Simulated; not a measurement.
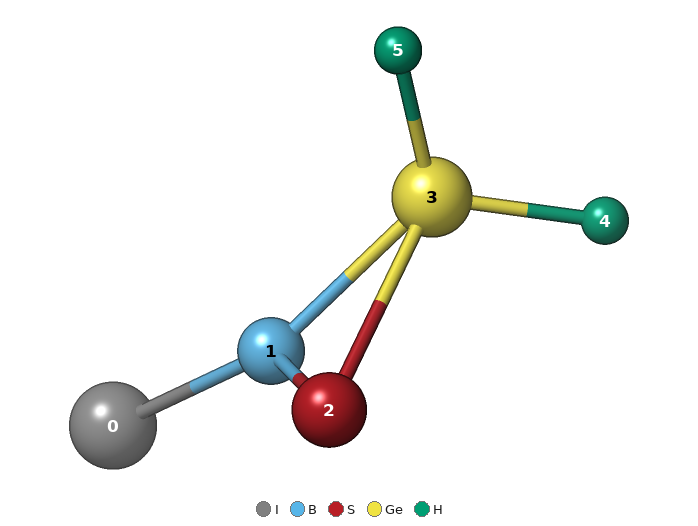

The structure as it stands in the input. Atoms are numbered from 0, in the order of the input.

The calculation was set up as follows.

```yaml
crystal:
  periodic: [false, false, false]
  atoms:
    - {symbol: I, position_ang: [-1.581233, -2.648103, 0.095543]}
    - {symbol: B, position_ang: [-0.248983, -1.037331, 0.109306]}
    - {symbol: S, position_ang: [1.450455, -0.799384, 0.430328]}
    - {symbol: Ge, position_ang: [0.017375, 0.922805, -0.161472]}
    - {symbol: H, position_ang: [0.463249, 1.543969, -1.488960]}
    - {symbol: H, position_ang: [-0.058763, 1.953944, 0.968955]}
basis:
  gaussian: {orbitals: def2-SVP}
hamiltonian: {xc: {name: BLYP}, dispersion: d3bjatm}
md: {timestep: 1 fs, n_steps: 30, ensemble: nve, temperature: 1500, initial_velocities: maxwell_boltzmann, seed: 737}
```

It was started with:

```sh
dft run in.yaml --threads 4 --pin off --events-out ev --progress --plain --max-ram 10444MiB
```

Output (its end):

```
mean field -76152.53763113 eV, -2798.5541398999 hartree, gradient 6.2e-5 eV, S^2 0.000000; 1 other end points of the search recorded, 0 dependent functions left out
the calculation of the forces begins
reference -76152.53795275 eV, -2798.5541517193 hartree; 40, 40 occupied and 60, 60 virtual orbitals, 1142 factors
md step    30: t =    30.00 fs  T =  1190.9 K  F+E_penalty+E_count = -76152.98871702 eV  E_kin = 0.615744 eV  conserved = -76152.37297311 eV  (27 SCF iters, 5 dispersion substeps)
Total energy: -76152.98903864 eV, -2798.5707288201 hartree
Atom 0 at    -1.575279    -2.655319     0.097993 Å, force    -0.686710    -0.492901    -0.045275 eV/Å
Atom 1 at    -0.270794    -1.039372     0.126526 Å, force     1.386333     0.582224    -0.017158 eV/Å
Atom 2 at     1.473724    -0.908205     0.451280 Å, force    -0.730893     0.252977    -0.107803 eV/Å
Atom 3 at    -0.006597     0.982010    -0.178459 Å, force     0.263095    -1.423531    -1.766663 eV/Å
Atom 4 at     0.741989     1.708702    -1.361039 Å, force    -0.280592    -0.373982    -0.051065 eV/Å
Atom 5 at     0.134069     1.914799     0.905575 Å, force     0.048768     1.455213     1.987964 eV/Å
Dipole moment:    -0.194219     0.215263    -0.059645 e Å
```

The calculation finished and met its thresholds.

Cost: the run behind this (6 atoms in its input) took 28 s on 4 threads (processor not recorded). The program was a development build.
